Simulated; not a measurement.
# Geometry relaxation, with input and output: BH₅SO

BH₅SO, computed with RKS PBE-D4/def2-mTZVP.

The input holds or restrains some coordinates. It belongs to a series of runs on one base structure; here: pulled along the bonds that form and break, towards end B. Figures and captions count atoms from 1; the log counts them from 0 in places.

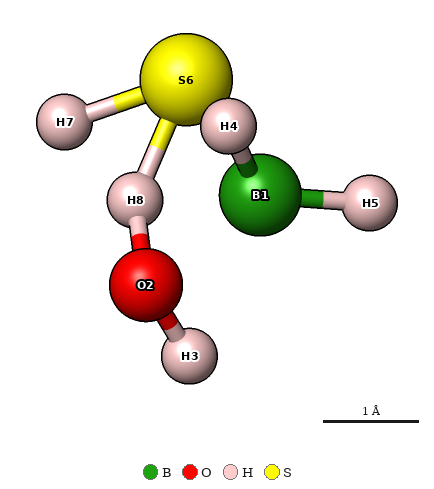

Figure 1. The starting structure (ball-and-stick view, seen at a tilt; atoms are numbered from 1 in the order of the input).

The input
```yaml
crystal:
  periodic: [false, false, false]
  atoms:
    - { symbol: B, position_ang: [0.0, 0.0, 0.0] }
    - { symbol: O, position_ang: [0.0, 0.0, 1.76] }
    - { symbol: H, position_ang: [-0.9095, -0.2814, 2.0971] }
    - { symbol: H, position_ang: [1.0305, 0.0, -0.595] }
    - { symbol: H, position_ang: [-1.0305, 0.0, -0.595] }
    - { symbol: S, position_ang: [0.0982, 2.076, 0.6906] }
    - { symbol: H, position_ang: [0.6507, 2.1151, 1.9763] }
    - { symbol: H, position_ang: [0.0529, 1.1186, 1.6867] }
basis:
  gaussian: { orbitals: def2-mTZVP }
hamiltonian:
  xc: pbe
  dispersion: d4
relax:
  f_tol: 0.15
  max_steps: 25
  restrain:
    - { distance: [0, 5], at: 1.89, k: 30.0 }
    - { distance: [7, 1], at: 1.01, k: 30.0 }
    - { distance: [0, 1], at: 2.61, k: 30.0 }
    - { distance: [7, 5], at: 2.6, k: 30.0 }
output:
  orbitals: {}
```

Run as:
```bash
dft run input.yaml --threads 1 --pin off --max-ram 2048MiB --backend cpu --events-out ev --progress --plain --runs-dir out
```

What the program printed
```
The last accepted step is kept in [file] (removed where the run ends without a failure and the disk answers)
Engine: dft, aarch64-unknown-linux-gnu
Functional definition: PBE
  parameter kappa = 0.804
  parameter beta = 0.06672455060314922
  exchange = pbe_x(kappa = kappa, mu = beta*pi^2/3)
  correlation = pbe_c(beta = beta)
772 factors; their error is unknown
mean field evaluation 1: about -13624.3403 eV, gradient 5.4e1 eV
mean field evaluation 2: about -13601.0144 eV, gradient 1.2e2 eV
mean field evaluation 4: about -13629.6963 eV, gradient 7.8e0 eV
mean field evaluation 8: about -13629.8711 eV, gradient 1.8e-1 eV
mean field evaluation 16: about -13629.8400 eV, gradient 1.5e-4 eV
mean field -13629.84001602 eV, -500.8873819513 hartree, gradient 3.7e-5 eV, S^2 0.000000; 0 other end points of the search recorded, 0 dependent functions left out
the calculation of the forces begins
reference -13629.84005282 eV, -500.8873833038 hartree; 17, 17 occupied and 63, 63 virtual orbitals, 772 factors
relax step   1: F+E_penalty+E_count = -13629.96234639 eV  Δ(F+E_penalty+E_count) = +0.000e0 eV  max|allowed force component| = 5.973e0 eV/Å  E_restraint = 34.61719590 eV  max|allowed force component, restraints' pulls added| = 3.332e1 eV/Å  Δτ_max = 0.0000 Å  (27 SCF iters, accepted)
  distance B 0 - S 5 = 2.1901 Å
  distance H 7 - O 1 = 1.1222 Å
  distance B 0 - O 1 = 1.7600 Å
  distance H 7 - S 5 = 1.3823 Å
these checks for a lower state are left out or cut short: starts, cluster_reference, orbital_swaps, neighbouring_geometries, increment
772 factors; their error is unknown
mean field -13631.24488372 eV, -500.9390098871 hartree, gradient 1.3e-5 eV, S^2 0.000000; 0 other end points of the search recorded, 0 dependent functions left out
[... from here on the field's lines of each further geometry are left out, up to the last ...]
relax step   2: F+E_penalty+E_count = -13631.36444617 eV  Δ(F+E_penalty+E_count) = -1.402e0 eV  max|allowed force component| = 2.916e0 eV/Å  E_restraint = 17.10890098 eV  max|allowed force component, restraints' pulls added| = 2.113e1 eV/Å  Δτ_max = 0.1966 Å  (36 SCF iters, accepted)
relax step   3: F+E_penalty+E_count = -13631.65533000 eV  Δ(F+E_penalty+E_count) = -2.909e-1 eV  max|allowed force component| = 2.872e0 eV/Å  E_restraint = 6.30353006 eV  max|allowed force component, restraints' pulls added| = 1.195e1 eV/Å  Δτ_max = 0.1948 Å  (38 SCF iters, accepted)
relax step   4: F+E_penalty+E_count = -13631.90357386 eV  Δ(F+E_penalty+E_count) = -2.482e-1 eV  max|allowed force component| = 3.078e0 eV/Å  E_restraint = 0.99443727 eV  max|allowed force component, restraints' pulls added| = 5.271e0 eV/Å  Δτ_max = 0.1925 Å  (36 SCF iters, accepted)
relax step   5: F+E_penalty+E_count = -13632.43960365 eV  Δ(F+E_penalty+E_count) = -5.360e-1 eV  max|allowed force component| = 1.454e0 eV/Å  E_restraint = 0.03053774 eV  max|allowed force component, restraints' pulls added| = 1.661e0 eV/Å  Δτ_max = 0.1949 Å  (29 SCF iters, accepted)
relax step   6: F+E_penalty+E_count = -13632.77782558 eV  Δ(F+E_penalty+E_count) = -3.382e-1 eV  max|allowed force component| = 5.595e-1 eV/Å  E_restraint = 0.01306455 eV  max|allowed force component, restraints' pulls added| = 6.975e-1 eV/Å  Δτ_max = 0.1946 Å  (35 SCF iters, accepted)
relax step   7: F+E_penalty+E_count = -13633.02595362 eV  Δ(F+E_penalty+E_count) = -2.481e-1 eV  max|allowed force component| = 9.207e-1 eV/Å  E_restraint = 0.01530864 eV  max|allowed force component, restraints' pulls added| = 1.108e0 eV/Å  Δτ_max = 0.2000 Å  (35 SCF iters, accepted)
relax step   8: F+E_penalty+E_count = -13633.18893554 eV  Δ(F+E_penalty+E_count) = -1.630e-1 eV  max|allowed force component| = 8.343e-1 eV/Å  E_restraint = 0.01767970 eV  max|allowed force component, restraints' pulls added| = 6.979e-1 eV/Å  Δτ_max = 0.1949 Å  (28 SCF iters, accepted)
relax step   9: F+E_penalty+E_count = -13633.28442183 eV  Δ(F+E_penalty+E_count) = -9.549e-2 eV  max|allowed force component| = 8.556e-1 eV/Å  E_restraint = 0.01466151 eV  max|allowed force component, restraints' pulls added| = 3.367e-1 eV/Å  Δτ_max = 0.1948 Å  (28 SCF iters, accepted)
relax step  10: F+E_penalty+E_count = -13633.33671415 eV  Δ(F+E_penalty+E_count) = -5.229e-2 eV  max|allowed force component| = 8.505e-1 eV/Å  E_restraint = 0.01571161 eV  max|allowed force component, restraints' pulls added| = 3.795e-1 eV/Å  Δτ_max = 0.1944 Å  (28 SCF iters, accepted)
relax step  11: F+E_penalty+E_count = -13633.35346087 eV  Δ(F+E_penalty+E_count) = -1.675e-2 eV  max|allowed force component| = 1.045e0 eV/Å  E_restraint = 0.01756361 eV  max|allowed force component, restraints' pulls added| = 6.759e-1 eV/Å  Δτ_max = 0.1871 Å  (26 SCF iters, accepted)
relax step  12: F+E_penalty+E_count = -13633.34925645 eV  Δ(F+E_penalty+E_count) = +4.204e-3 eV  max|allowed force component| = 9.101e-1 eV/Å  E_restraint = 0.01724456 eV  max|allowed force component, restraints' pulls added| = 4.539e-1 eV/Å  Δτ_max = 0.2000 Å  (35 SCF iters, rejected (line search))
the calculation of the forces begins
reference -13633.26225414 eV, -501.0131468825 hartree; 17, 17 occupied and 63, 63 virtual orbitals, 772 factors
relax step  13: F+E_penalty+E_count = -13633.37020183 eV  Δ(F+E_penalty+E_count) = -1.674e-2 eV  max|allowed force component| = 8.212e-1 eV/Å  E_restraint = 0.01893135 eV  max|allowed force component, restraints' pulls added| = 9.976e-2 eV/Å  Δτ_max = 0.0999 Å  (29 SCF iters, accepted)
```

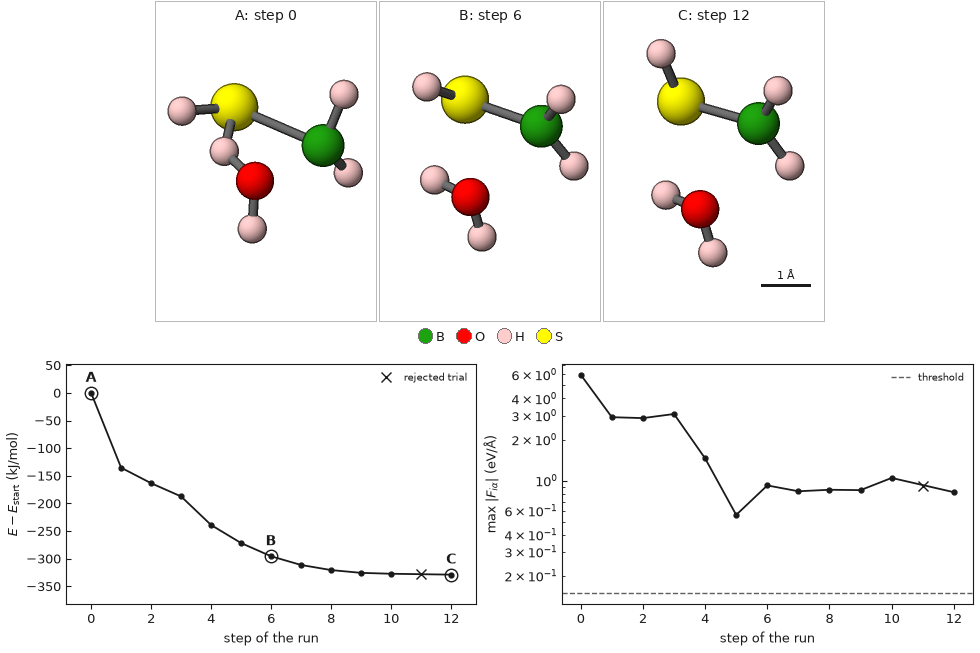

Figure 2. Frames of the restrained relaxation (ball-and-stick view, seen at a tilt) above the curves, on which the letters mark them (the first geometry is step 0 here and step 1 in the log).

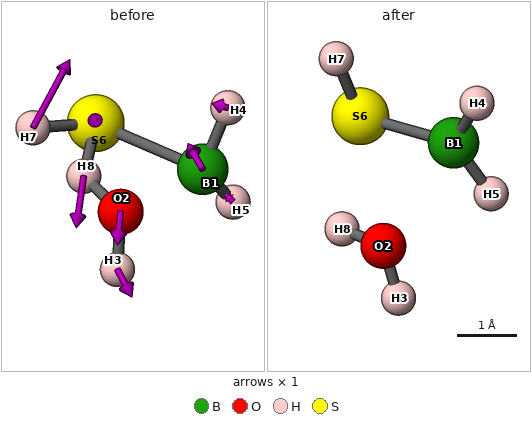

Figure 3. Before (left) and after (right) the restrained relaxation, at one scale (ball-and-stick view, seen at a tilt). The pink arrows give the displacements, at true length. H7 moves most after the best rigid fit: 1.38 Å. Largest moves by element: H 1.38 Å, O 0.66 Å, B 0.65 Å, S 0.34 Å. Distances before and after: S6–H8 1.382 → 2.604 Å, B1–S6 2.190 → 1.860 Å, O2–H8 1.122 → 0.993 Å, S6–H7 1.400 → 1.367 Å. Bonds break: S6–H8 (1.38 → 2.60 Å). Among the angles that change: H4–B1–S6 96.8° → 119.9°, H5–B1–S6 101.3° → 115.2°, B1–S6–H7 109.5° → 97.7°. After 12 geometry steps the energy has fallen by 328.8 kJ/mol. The largest force component goes from 6 to 0.82 eV/Å. The line search rejected the trial step at point 11 (counted from 0) and went back. (Atoms are counted from 1 in the order of the input.)

```
  distance B 0 - S 5 = 1.8597 Å
  distance H 7 - O 1 = 0.9930 Å
  distance B 0 - O 1 = 2.6035 Å
  distance H 7 - S 5 = 2.6035 Å
772 factors; their error is unknown
mean field -13633.26221605 eV, -501.0131454827 hartree, gradient 1.2e-5 eV, S^2 0.000000; 1 other end points of the search recorded, 0 dependent functions left out
the calculation of the forces begins
reference -13633.26225414 eV, -501.0131468825 hartree; 17, 17 occupied and 63, 63 virtual orbitals, 772 factors
Total energy: -13633.37023992 eV, -501.0171152866 hartree
Atom 0 at     0.083064     0.599134    -0.162624 Å, force    -0.105471     0.722934     0.448839 eV/Å
Atom 1 at    -0.192693    -0.417270     2.218364 Å, force    -0.023845     0.618309    -0.079407 eV/Å
Atom 2 at    -1.086431    -0.808140     2.268959 Å, force     0.010665     0.035226    -0.041332 eV/Å
Atom 3 at     1.155757     0.116753    -0.363574 Å, force    -0.014484    -0.016175     0.055565 eV/Å
Atom 4 at    -0.949679     0.106528    -0.510567 Å, force     0.009202     0.042875    -0.013873 eV/Å
Atom 5 at    -0.046336     2.340865     0.476147 Å, force     0.111084    -0.821245    -0.288204 eV/Å
Atom 6 at     1.278789     2.535573     0.748065 Å, force    -0.040869     0.023692    -0.048771 eV/Å
Atom 7 at    -0.350171     0.554856     2.345930 Å, force     0.053717    -0.605616    -0.032818 eV/Å
Dipole moment:    -0.119909     0.049648     0.169666 e Å
```

Trajectory as extended XYZ (Å, eV, eV/Å), 13 frames, from step=1 to step=13
```
8
Properties=species:S:1:pos:R:3:forces:R:3 step=1 energy=-13629.96235
B     0.0000    0.0000    0.0000    0.6870   2.8336   1.7909
O     0.0000    0.0000    1.7600   -1.1063  -5.0193   0.0908
H    -0.9095   -0.2814    2.0971    1.1562   0.2942  -0.4653
H     1.0305    0.0000   -0.5950    0.3094  -1.1031   0.4693
H    -1.0305    0.0000   -0.5950   -0.3938  -0.4530   0.4479
S     0.0982    2.0760    0.6906    0.0279   5.9726  -4.1635
H     0.6507    2.1151    1.9763    0.9734   0.7123  -0.7562
H     0.0529    1.1186    1.6867   -1.6539  -3.2374   2.5860
8
Properties=species:S:1:pos:R:3:forces:R:3 step=2 energy=-13631.36445
B     0.0099    0.1194   -0.0960    0.3902   2.9160   1.8794
O     0.0073   -0.0588    1.9134    0.0759  -1.0363  -1.1250
H    -0.9224   -0.2916    2.1058   -0.0919   0.0388   0.0864
H     1.0470   -0.0127   -0.6023    0.7323  -1.0594   0.1225
H    -1.0430   -0.0039   -0.6001   -0.5656  -0.5159   0.2329
S     0.1148    2.1623    0.5386    0.2091   1.0584  -0.0085
H     0.6487    2.1255    1.9293    0.0167   0.4819  -1.9828
H     0.0301    0.9881    1.8320   -0.7666  -1.8836   0.7952
8
Properties=species:S:1:pos:R:3:forces:R:3 step=3 energy=-13631.65533
B     0.0162    0.2445   -0.1959    0.2516   2.6131   1.5332
O     0.0138   -0.0979    2.0351    0.1698  -1.6456  -0.8605
H    -0.9314   -0.2926    2.1098   -0.5359  -0.2951   0.1928
H     1.0596   -0.0257   -0.6039    0.8095  -1.0239  -0.0426
H    -1.0524   -0.0119   -0.5994   -0.5121  -0.4474   0.0362
S     0.1306    2.2139    0.3963    0.3184  -0.3013   1.7709
H     0.6394    2.1290    1.8931   -0.3758   0.5195  -2.8719
H     0.0165    0.8691    1.9856   -0.1256   0.5805   0.2418
8
Properties=species:S:1:pos:R:3:forces:R:3 step=4 energy=-13631.90357
B     0.0254    0.3927   -0.2875    0.3260   1.0003   1.0034
O     0.0105   -0.1744    2.1387   -0.2186  -0.8202  -0.5981
H    -0.9516   -0.3125    2.1153   -0.3634  -0.4884   0.1073
H     1.0751   -0.0490   -0.5996    0.1142  -0.5467   0.0792
H    -1.0579   -0.0177   -0.5950    0.0829   0.0373  -0.0380
S     0.1486    2.2558    0.2846    0.1833  -0.2410   2.3596
H     0.6248    2.1442    1.8034   -0.3841   0.3795  -3.0782
H     0.0173    0.7893    2.1608    0.2597   0.6793   0.1649
8
Properties=species:S:1:pos:R:3:forces:R:3 step=5 energy=-13632.43960
B     0.0483    0.4821   -0.3016    0.1776   0.0363   0.7274
O    -0.0102   -0.2530    2.1805   -0.2404   1.2454  -0.2866
H    -0.9807   -0.3497    2.1212   -0.1302  -0.3730   0.0243
H     1.0722   -0.0667   -0.5799   -0.0197  -0.1505   0.2044
H    -1.0293    0.0157   -0.5961    0.2240   0.2986  -0.1069
S     0.1380    2.2915    0.2749   -0.3328   0.0261   0.8747
H     0.6222    2.1676    1.6100    0.1647   0.0878  -1.4537
H     0.0317    0.7409    2.3117    0.1568  -1.1706   0.0164
8
Properties=species:S:1:pos:R:3:forces:R:3 step=6 energy=-13632.77783
B     0.0569    0.5114   -0.2678    0.0596   0.3193   0.3605
O    -0.0343   -0.2830    2.2023   -0.2491   0.5526  -0.3412
H    -1.0053   -0.3927    2.1380    0.0324  -0.2024   0.0355
H     1.0810   -0.0638   -0.5039   -0.0042   0.0267   0.3796
H    -0.9968    0.0647   -0.6351    0.0762   0.1551  -0.1554
S     0.0246    2.3150    0.2918   -0.4659  -0.5132   0.1858
H     0.7410    2.1841    1.4568    0.5184   0.1590  -0.5595
H     0.0252    0.6925    2.3386    0.0327  -0.4970   0.0947
8
Properties=species:S:1:pos:R:3:forces:R:3 step=7 energy=-13633.02595
B     0.0287    0.5346   -0.2674    0.1976   0.5284   0.5222
O    -0.0148   -0.2751    2.1996   -0.3807   0.4567  -0.1709
H    -0.9668   -0.4999    2.1340    0.1297  -0.1284   0.0582
H     1.0599   -0.0795   -0.3649   -0.1724   0.2186   0.2024
H    -1.0007    0.1096   -0.7172    0.0725   0.1435  -0.1248
S    -0.0451    2.3219    0.3261   -0.0918  -0.9207   0.1550
H     0.8937    2.2212    1.3330    0.2129   0.1760  -0.6338
H    -0.0625    0.6954    2.3775    0.0321  -0.4741  -0.0084
8
Properties=species:S:1:pos:R:3:forces:R:3 step=8 energy=-13633.18894
B     0.0237    0.5469   -0.2464    0.0487   0.5617   0.3348
O    -0.0384   -0.2996    2.2148   -0.2735   0.5792  -0.0602
H    -0.9811   -0.5566    2.1600    0.0655  -0.0858   0.0551
H     1.0670   -0.0455   -0.3110   -0.1569   0.1840   0.1306
H    -0.9831    0.1398   -0.7620    0.0847   0.0391   0.0096
S    -0.1097    2.2983    0.3695    0.5641  -0.8343   0.3243
H     1.0203    2.2724    1.1940   -0.3568   0.1962  -0.6979
H    -0.1064    0.6727    2.4016    0.0242  -0.6402  -0.0962
8
Properties=species:S:1:pos:R:3:forces:R:3 step=9 energy=-13633.28442
B     0.0309    0.5641   -0.2331   -0.0803   0.6947   0.5017
O    -0.0748   -0.3429    2.2069   -0.2232   0.5646  -0.0191
H    -1.0112   -0.6244    2.2083    0.0388  -0.0782   0.0239
H     1.0746   -0.0166   -0.2688   -0.0263   0.1375   0.0081
H    -0.9700    0.1476   -0.7505    0.0652   0.0427   0.0556
S    -0.1154    2.3075    0.4121    0.3969  -0.8556  -0.1158
H     1.1092    2.3652    1.0477   -0.2160   0.0877  -0.3290
H    -0.1511    0.6278    2.3982    0.0449  -0.5934  -0.1253
8
Properties=species:S:1:pos:R:3:forces:R:3 step=10 energy=-13633.33671
B     0.0400    0.5786   -0.1783   -0.0203   0.7984   0.2566
O    -0.1262   -0.4166    2.2244   -0.1699   0.8165  -0.1473
H    -1.0591   -0.7072    2.2656    0.0474  -0.0252  -0.0012
H     1.1018    0.0438   -0.2556    0.0047   0.0015   0.0447
H    -0.9622    0.1519   -0.6784    0.0156  -0.0173   0.1232
S    -0.0907    2.3370    0.4160    0.3009  -0.8505  -0.0769
H     1.1903    2.4684    0.9043   -0.2125   0.0212  -0.1970
H    -0.2016    0.5725    2.3227    0.0341  -0.7445  -0.0022
8
Properties=species:S:1:pos:R:3:forces:R:3 step=11 energy=-13633.35346
B     0.0657    0.6022   -0.1727   -0.1937   0.7134   0.5558
O    -0.1583   -0.4140    2.2144   -0.6175   0.8949  -0.0055
H    -1.0515   -0.8303    2.2664    0.4125   0.2002  -0.0483
H     1.1296    0.0779   -0.2753    0.0176  -0.0061  -0.0835
H    -0.9721    0.1437   -0.5678    0.1288   0.0418   0.0342
S    -0.0528    2.3487    0.4559    0.4725  -0.7451  -0.2574
H     1.2846    2.5365    0.7578   -0.4138  -0.0542  -0.1008
H    -0.3530    0.5636    2.3421    0.1935  -1.0449  -0.0946
8
Properties=species:S:1:pos:R:3:forces:R:3 step=12 energy=-13633.34926 accepted=F
B     0.0924    0.6119   -0.1223   -0.1382   0.7735   0.3822
O    -0.1992   -0.3710    2.2693   -0.4163   0.5391  -0.1840
H    -0.9928   -0.9538    2.2306    0.2625   0.4041   0.0094
H     1.1432    0.1028   -0.3664    0.0114   0.0213   0.0529
H    -0.9603    0.1486   -0.4528   -0.0008  -0.0151   0.0736
S     0.0065    2.3560    0.5178    0.1984  -0.8045  -0.4554
H     1.3547    2.5717    0.6187   -0.1227  -0.0083   0.0926
H    -0.5523    0.5621    2.3257    0.2058  -0.9101   0.0287
8
Properties=species:S:1:pos:R:3:forces:R:3 step=13 energy=-13633.37020
B     0.0831    0.5991   -0.1626   -0.1055   0.7229   0.4488
O    -0.1927   -0.4173    2.2184   -0.0238   0.6183  -0.0794
H    -1.0864   -0.8081    2.2690    0.0107   0.0352  -0.0413
H     1.1558    0.1168   -0.3636   -0.0145  -0.0162   0.0556
H    -0.9497    0.1065   -0.5106    0.0092   0.0429  -0.0139
S    -0.0463    2.3409    0.4761    0.1111  -0.8212  -0.2882
H     1.2788    2.5356    0.7481   -0.0409   0.0237  -0.0488
H    -0.3502    0.5549    2.3459    0.0537  -0.6056  -0.0328
```

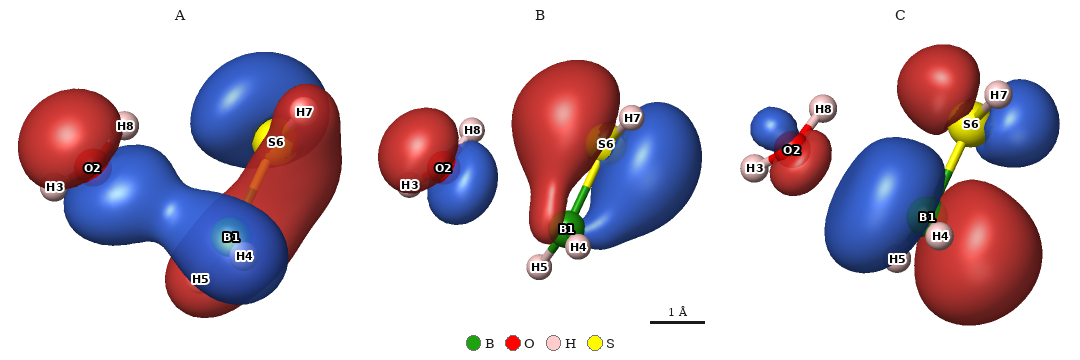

Figure 4. Three frontier orbitals at ±0.1 Å⁻³ᐟ² (blue and red are the two phases). A is the HOMO−1 (−7.72 eV). It lies mainly on O2 (35 %), S6 (30 %) and B1 (15 %). B is the HOMO (−6.75 eV). C is the LUMO (−1.87 eV). By Hirshfeld shares it lies mainly on B1 (55 %) and S6 (20 %). The HOMO–LUMO gap is 4.88 eV between the orbital energies.

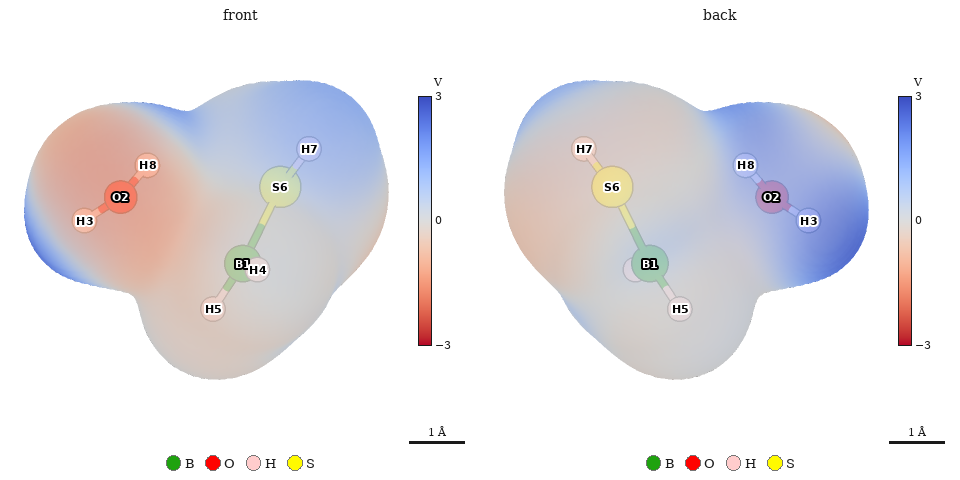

Figure 5. The molecular electrostatic potential painted on the density surface at 0.002 e/bohr³, seen at a tilt and from behind; red is negative and blue positive. A positive charge is drawn to the negative regions and a negative charge to the positive ones.

Summary

| quantity | value |
| --- | --- |
| outcome | converged under the restraints of the input |
| total energy | −13633.3702 eV |
| mean-field energy | −13633.2623 eV |
| largest force (length of the vector) at the end, held atoms and coordinates included | 0.877 eV/Å |
| hardware | 1 thread of Arm Neoverse V1, 24 GiB of memory available, shared host |
| wall time | 31 s |
| peak memory | 0.13 GiB |
